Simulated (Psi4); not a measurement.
C$_{2}$H$_{3}$Ge (charge −1): geometry relaxation (part 1 of 4)

The run: geometry relaxation of C$_{2}$H$_{3}$Ge, charge −1. Method and program: CAM-B3LYP/def2-SVPD, RKS (Psi4 1.11).

The geometry was optimised with CAM-B3LYP/def2-SVPD.

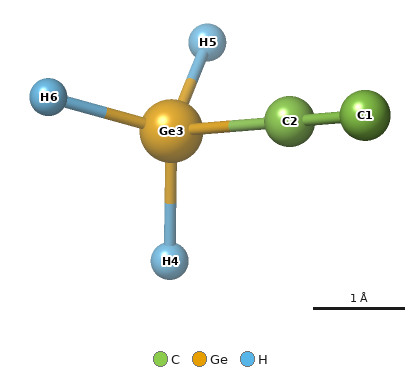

**Figure 1.** The structure as given in the input (ball-and-stick view, seen at a tilt; atoms are numbered from 1 in the order of the input). Sticks mark near contacts.

### Input file (c2h3ge.py)
```python
import psi4

psi4.set_memory(1600000000)
psi4.set_num_threads(1)
psi4.set_output_file('output.dat', False)

m = psi4.geometry("""
-1 1
C      1.066172    -1.999719     1.130801
C      0.555743    -1.041200     0.582604
Ge    -0.244808     0.462257    -0.278385
H     -1.480685    -0.022930    -1.035907
H      0.778794     1.061893    -1.242395
H     -0.633916     1.477272     0.796312
symmetry c1
""")

psi4.set_options(dict(basis='def2-SVPD', geom_maxiter=50))

E = psi4.optimize('cam-b3lyp')
print(f'cam-b3lyp energy: {E:.10f} Eh')
print(m.to_string(dtype='xyz', units='Angstrom'))
```

Launched with:
```bash
python c2h3ge.py
```

### What the program printed
```
Psi4 1.11 release

gradient() will perform analytic gradient computation.

   => Loading Basis Set <=

    Name: DEF2-SVPD
    Role: ORBITAL
    Keyword: BASIS

         ---------------------------------------------------------
                                   SCF
                              RKS Reference
                        1 Threads,   1525 MiB Core
         ---------------------------------------------------------

  ==> Geometry <==

    Molecular point group: c1
    Full point group: C1

    Geometry (in Angstrom), charge = -1, multiplicity = 1:

       Center              X                  Y                   Z               Mass
    ------------   -----------------  -----------------  -----------------  -----------------
         C            1.065971646823    -2.001853620132     1.145772309997    12.000000000000
         C            0.555542646823    -1.043334620132     0.597575309997    12.000000000000
         GE          -0.245008353177     0.460122379868    -0.263413690003    73.921177761000
         H           -1.480885353177    -0.025064620132    -1.020935690003     1.007825032230
         H            0.778593646823     1.059758379868    -1.227423690003     1.007825032230
         H           -0.634116353177     1.475137379868     0.811283309997     1.007825032230

  Running in c1 symmetry.

  Rotational constants: A =      2.64468  B =      0.12933  C =      0.12933 [cm^-1]
  Rotational constants: A =  79285.64683  B =   3877.30197  C =   3877.30010 [MHz]
  Nuclear repulsion =  141.134495341324026

  Charge       = -1
  Multiplicity = 1
  Electrons    = 48
  Nalpha       = 24
  Nbeta        = 24

  ==> Algorithm <==

  SCF Algorithm Type is DF.
  DIIS enabled.
  MOM disabled.
  Fractional occupation disabled.
  Guess Type is SAD.
  Energy threshold   = 1.00e-08
  Density threshold  = 1.00e-08
  Integral threshold = 1.00e-12

  ==> Primary Basis <==

  Basis Set: DEF2-SVPD
    Blend: DEF2-SVPD
    Number of shells: 42
    Number of basis functions: 102
    Number of Cartesian functions: 110
    Spherical Harmonics?: true
    Max angular momentum: 2

  ==> DFT Potential <==

   => LibXC <=

    Version 7.1.2

   => Composite Functional: CAM-B3LYP <=

    CAM-B3LYP Hyb-GGA Exchange-Correlation Functional

    Deriv               =              1
    GGA                 =           TRUE
    Meta                =          FALSE

    Exchange Hybrid     =           TRUE
    MP2 Hybrid          =          FALSE

   => Exchange Functionals <=

    0.3500         Becke 88 [omega = 0.3300]
    0.4600   Short-range recipe for B88 functional - erf [omega = 0.3300]

   => Exact (HF) Exchange <=

    0.4600            HF,LR [omega = 0.3300]
    0.1900               HF

   => Correlation Functionals <=

    0.1900   Vosko, Wilk & Nusair (VWN5)
    0.8100   Lee, Yang & Parr

   => LibXC Density Thresholds  <==

    XC_HYB_GGA_XC_CAM_B3LYP:  1.00E-14

   => Molecular Quadrature <=

    Radial Scheme          =       TREUTLER
    Pruning Scheme         =           NONE
    Nuclear Scheme         =       TREUTLER

    Blocking Scheme        =         OCTREE
    BS radius alpha        =              1
    Pruning alpha          =              1
    Radial Points          =             75
    Spherical Points       =            302
    Total Points           =         131408
    Total Blocks           =           1042
    Max Points             =            254
    Max Functions          =            101
    Weights Tolerance      =       1.00E-15

   => Loading Basis Set <=

    Name: (DEF2-SVPD AUX)
    Role: JKFIT
    Keyword: DF_BASIS_SCF

  ==> Integral Setup <==

  DFHelper Memory: AOs need 0.113 GiB; user supplied 0.786 GiB.
  SCF_SUBTYPE=INCORE selected. In-core MEM_DF algorithm will be used.
  Using in-core AOs.

  ==> MemDFJK: Density-Fitted J/K Matrices <==

    J tasked:                   Yes
    K tasked:                   Yes
    wK tasked:                  Yes
    Omega:                3.300E-01
    Memory [MiB]:               804
    Algorithm:                 Core
    Schwarz Cutoff:           1E-12
    Mask sparsity (%):       0.5383
    Fitting Condition:        1E-10

   => Auxiliary Basis Set <=

  Basis Set: (DEF2-SVPD AUX)
    Blend: DEF2-UNIVERSAL-JKFIT
    Number of shells: 128
    Number of basis functions: 470
    Number of Cartesian functions: 609
    Spherical Harmonics?: true
    Max angular momentum: 5

  Cached 100.0% of DFT collocation blocks in 0.332 [GiB].

  Minimum eigenvalue in the overlap matrix is 1.2646513946E-04.
  Reciprocal condition number of the overlap matrix is 1.8033023990E-05.
    Using symmetric orthogonalization.

  ==> Pre-Iterations <==

  SCF Guess: Superposition of Atomic Densities via on-the-fly atomic UHF (no occupation information).

   -------------------------
    Irrep   Nso     Nmo
   -------------------------
     A        102     102
   -------------------------
    Total     102     102
   -------------------------

  ==> Iterations <==

                           Total Energy        Delta E     RMS |[F,P]|

   @DF-RKS iter SAD: -2150.80318826011626   -2.15080e+03   0.00000e+00
   @DF-RKS iter   1: -2153.11619336122521   -2.31301e+00   2.42552e-02 DIIS/ADIIS
   @DF-RKS iter   2: -2151.52616690437026    1.59003e+00   4.22868e-02 DIIS/ADIIS
   @DF-RKS iter   3: -2154.67419713306208   -3.14803e+00   2.24199e-03 DIIS/ADIIS
   @DF-RKS iter   4: -2154.68528449249288   -1.10874e-02   9.09107e-04 DIIS/ADIIS
   @DF-RKS iter   5: -2154.68970001879052   -4.41553e-03   2.35852e-04 DIIS/ADIIS
   @DF-RKS iter   6: -2154.68998549328126   -2.85474e-04   6.65082e-05 DIIS
   @DF-RKS iter   7: -2154.69001911727310   -3.36240e-05   1.00268e-05 DIIS
   @DF-RKS iter   8: -2154.69002047447702   -1.35720e-06   2.10565e-06 DIIS
   @DF-RKS iter   9: -2154.69002052848509   -5.40081e-08   4.64838e-07 DIIS
   @DF-RKS iter  10: -2154.69002053077338   -2.28829e-09   5.39883e-08 DIIS
   @DF-RKS iter  11: -2154.69002053081340   -4.00178e-11   1.10017e-08 DIIS
   @DF-RKS iter  12: -2154.69002053081840   -5.00222e-12   1.73973e-09 DIIS
  Energy and wave function converged.

  ==> Post-Iterations <==

   Electrons on quadrature grid:
      Ntotal   =   47.9999963165 ; deviation = -3.684e-06

    Orbital Energies [Eh]
    ---------------------

    Doubly Occupied:

       1A   -398.616612     2A    -49.675389     3A    -44.211659
       4A    -44.211659     5A    -44.211262     6A     -9.997134
       7A     -9.994524     8A     -6.133205     9A     -4.308767
      10A     -4.308766    11A     -4.307372    12A     -1.132472
      13A     -1.132471    14A     -1.131421    15A     -1.129070
      16A     -1.129070    17A     -0.566513    18A     -0.480597
      19A     -0.268774    20A     -0.262495    21A     -0.262494
      22A     -0.101804    23A     -0.101803    24A     -0.093552

    Virtual:

      25A      0.155982    26A      0.198056    27A      0.221466
      28A      0.221474    29A      0.267773    30A      0.267781
      31A      0.287377    32A      0.309895    33A      0.309904
      34A      0.321425    35A      0.335287    36A      0.335289
      37A      0.350708    38A      0.379891    39A      0.399502
      40A      0.399518    41A      0.445761    42A      0.460558
      43A      0.460581    44A      0.469480    45A      0.512267
      46A      0.523329    47A      0.523386    48A      0.531584
      49A      0.536841    50A      0.536845    51A      0.582420
      52A      0.582436    53A      0.611186    54A      0.618106
      55A      0.618134    56A      0.647826    57A      0.719698
      58A      0.719729    59A      0.806433    60A      0.806460
      61A      0.806717    62A      0.855921    63A      0.855938
      64A      0.935147    65A      0.935149    66A      0.955687
      67A      1.038816    68A      1.065608    69A      1.065609
      70A      1.099992    71A      1.203195    72A      1.240251
      73A      1.240357    74A      1.274912    75A      1.274982
      76A      1.313148    77A      1.430092    78A      1.540513
      79A      1.803874    80A      1.885505    81A      1.885513
      82A      1.975468    83A      1.994118    84A      1.994150
      85A      2.042959    86A      2.042961    87A      2.096795
      88A      2.096808    89A      2.162252    90A      2.256957
      91A      2.256967    92A      2.365566    93A      2.365599
      94A      2.621940    95A      2.808426    96A      2.808473
      97A      2.903535    98A      2.903614    99A      2.936185
     100A      3.004454   101A      3.004460   102A      3.455159

    Final Occupation by Irrep:
              A
    DOCC [    24 ]
    NA   [    24 ]
    NB   [    24 ]

  @DF-RKS Final Energy: -2154.69002053081840

   => Energetics <=

    Nuclear Repulsion Energy =            141.1344953413240262
    One-Electron Energy =               -3287.5752055082512015
    Two-Electron Energy =                1062.1752964016202441
    DFT Exchange-Correlation Energy =     -70.4246067655111432
    Empirical Dispersion Energy =           0.0000000000000000
    VV10 Nonlocal Energy =                  0.0000000000000000
    Total Energy =                      -2154.6900205308184013

Computation Completed

Properties will be evaluated at   0.000000,   0.000000,   0.000000 [a0]

Properties computed using the SCF density matrix

 Multipole Moments:

 ------------------------------------------------------------------------------------
     Multipole            Electronic (a.u.)      Nuclear  (a.u.)        Total (a.u.)
 ------------------------------------------------------------------------------------

 L = 1.  Multiply by 2.5417464519 to convert [e a0] to [Debye]
 Dipole X            :         -2.6712307            1.0439044           -1.6273263
 Dipole Y            :          5.0164226           -1.9603681            3.0560544
 Dipole Z            :         -2.8714414            1.1220656           -1.7493758
 Magnitude           :                                                    3.8791720

 ------------------------------------------------------------------------------------

	total time  =          5 seconds =       0.08 minutes

         ------------------------------------------------------------
                                   SCF GRAD
         ------------------------------------------------------------

  ==> Geometry <==

    Molecular point group: c1
    Full point group: C1

    Geometry (in Angstrom), charge = -1, multiplicity = 1:

       Center              X                  Y                   Z               Mass
    ------------   -----------------  -----------------  -----------------  -----------------
         C            1.065971646823    -2.001853620132     1.145772309997    12.000000000000
         C            0.555542646823    -1.043334620132     0.597575309997    12.000000000000
         GE          -0.245008353177     0.460122379868    -0.263413690003    73.921177761000
         H           -1.480885353177    -0.025064620132    -1.020935690003     1.007825032230
         H            0.778593646823     1.059758379868    -1.227423690003     1.007825032230
         H           -0.634116353177     1.475137379868     0.811283309997     1.007825032230

  Nuclear repulsion =  141.134495341324026

  ==> Basis Set <==

  Basis Set: DEF2-SVPD
    Blend: DEF2-SVPD
    Number of shells: 42
    Number of basis functions: 102
    Number of Cartesian functions: 110
    Spherical Harmonics?: true
    Max angular momentum: 2

  ==> DFJKGrad: Density-Fitted SCF Gradients <==

    Gradient:                    1
    J tasked:                  Yes
    K tasked:                  Yes
    wK tasked:                 Yes
    Omega:               3.300E-01
    Integrals threads:           1
    Memory [MiB]:             1144
    Schwarz Cutoff:          1E-12
    Fitting Condition:       1E-10

   => Auxiliary Basis Set <=

  Basis Set: (DEF2-SVPD AUX)
    Blend: DEF2-UNIVERSAL-JKFIT
    Number of shells: 128
    Number of basis functions: 470
    Number of Cartesian functions: 609
    Spherical Harmonics?: true
    Max angular momentum: 5

   => Molecular Quadrature <=

    Radial Scheme          =       TREUTLER
    Pruning Scheme         =           NONE
    Nuclear Scheme         =       TREUTLER

    Blocking Scheme        =         OCTREE
    BS radius alpha        =              1
    Pruning alpha          =              1
    Radial Points          =             75
    Spherical Points       =            302
    Total Points           =         131408
    Total Blocks           =           1042
    Max Points             =            254
    Max Functions          =            101
    Weights Tolerance      =       1.00E-15

  -Total Gradient:
     Atom            X                  Y                   Z
    ------   -----------------  -----------------  -----------------
       1       -0.023449904037     0.044036616821    -0.025191789847
       2        0.031296428471    -0.058772205054     0.033633257990
       3       -0.019313823764     0.036268906614    -0.020772606071
       4        0.006071424174    -0.005298626722     0.005284256084
       5        0.001159207925    -0.007658343963     0.005734831484
       6        0.004230965025    -0.008561004913     0.001301142068

	total time  =          1 seconds =       0.02 minutes

    			-----------------------------------------

    			 OPTKING 3.0: for geometry optimizations

    			        with contributions from

    			-----------------------------------------

	                            ===> Fragment 1 <==

	 Z (Atomic Numbers)          Masses                          Geom
	       6.000000            12.000000          2.01439447 -3.78295509  2.16519587
	       6.000000            12.000000          1.04982345 -1.97161669  1.12925368
	      32.000000            73.921178         -0.46299869  0.86950528 -0.49777973
	       1.000000             1.007825         -2.79846774 -0.04736527 -1.92928885
	       1.000000             1.007825          1.47132876  2.00265310 -2.31949461
	       1.000000             1.007825         -1.19830624  2.78760565  1.53310327

	 - Coordinate -           - BOHR/RAD -       - ANG/DEG -
	 R(1,2)           =         2.298808           1.216477
	 R(2,3)           =         3.606639           1.908551
	 R(3,4)           =         2.888648           1.528607
	 R(3,5)           =         2.888649           1.528607
	 R(3,6)           =         2.888645           1.528605
	 L(1,2,3)         =         3.141055         179.969219
	 l(1,2,3)         =         3.141593         180.000000
	 B(2,3,4)         =         1.888782         108.219220
	 B(2,3,5)         =         1.888760         108.217982
	 B(2,3,6)         =         1.888813         108.221035
	 B(4,3,5)         =         1.931979         110.694232
	 B(4,3,6)         =         1.931964         110.693369
	 B(5,3,6)         =         1.931955         110.692883

	        --- Internal Coordinate Step in ANG or DEG, aJ/ANG or AJ/DEG ---
	-------------------------------------------------------------------------------
	           Coordinate      Previous         Force          Change          New
	           ----------      --------        ------          ------        ------
	               R(1,2)       1.21648        0.46044        0.03019       1.24666
	               R(2,3)       1.90855       -0.15418       -0.04915       1.85940
	               R(3,4)       1.52861        0.04817        0.01856       1.54716
	               R(3,5)       1.52861        0.04817        0.01856       1.54716
	               R(3,6)       1.52861        0.04818        0.01856       1.54717
	             L(1,2,3)     179.96922        0.00000        0.00279     179.97201
	             l(1,2,3)     180.00000        0.00000        0.00022     180.00022
	             B(2,3,4)     108.21922        0.00088        3.77001     111.98923
	             B(2,3,5)     108.21798        0.00088        3.77155     111.98953
	             B(2,3,6)     108.22103        0.00088        3.77034     111.99137
	             B(4,3,5)     110.69423       -0.00084       -3.85397     106.84026
	             B(4,3,6)     110.69337       -0.00084       -3.85505     106.83831
	             B(5,3,6)     110.69288       -0.00084       -3.85400     106.83888
	-------------------------------------------------------------------------------

	                                 ==> Convergence Check <==

	Measures of convergence in internal coordinates in au.

	Criteria marked as inactive (o), active & met (*), and active & unmet ( ).

	----------------------------------------------------------------------------------------------~
	   Step    Total Energy     Delta E     Max Force     RMS Force      Max Disp      RMS Disp   ~
	----------------------------------------------------------------------------------------------~
	  Convergence Criteria     1.00e-06 *    3.00e-04 *             o    1.20e-03 *             o~
	----------------------------------------------------------------------------------------------~
	     1   -2154.69002053   -2.15e+03      5.59e-02      1.83e-02 o    9.29e-02      5.69e-02 o  ~
	----------------------------------------------------------------------------------------------

Next Geometry in Ang
	Fragment 1 (Ang)

	    C   1.0840318940  -2.0357954662   1.1652257999
	    C   0.5609597649  -1.0535046454   0.6033783953
	   Ge  -0.2189700633   0.4112431305  -0.2354270010
	    H  -1.4850048333   0.0162360104  -1.0321939919
	    H   0.7474441044   1.0881051168  -1.2362341467
	    H  -0.6483629857   1.4984811331   0.7781088044

    Structure for next step:
    Molecular point group: c1
    Full point group: C1

    Geometry (in Angstrom), charge = -1, multiplicity = 1:

    C            1.062667648734    -1.995686007775     1.142260462358
    C            0.539595519659    -1.013395186935     0.580413057757
    GE          -0.240334308557     0.451352588932    -0.258392338472
    H           -1.506369078572     0.056345468887    -1.055159329449
    H            0.726079859168     1.128214575291    -1.259199484209
    H           -0.669727230958     1.538590591547     0.755143466910

gradient() will perform analytic gradient computation.

  ==> Geometry <==
```

The Psi4 run behind this (6 atoms in its input) needed 23 s of wall time on one thread of Intel Xeon 6975P-C (Granite Rapids). The host was shared, so the time is rough.
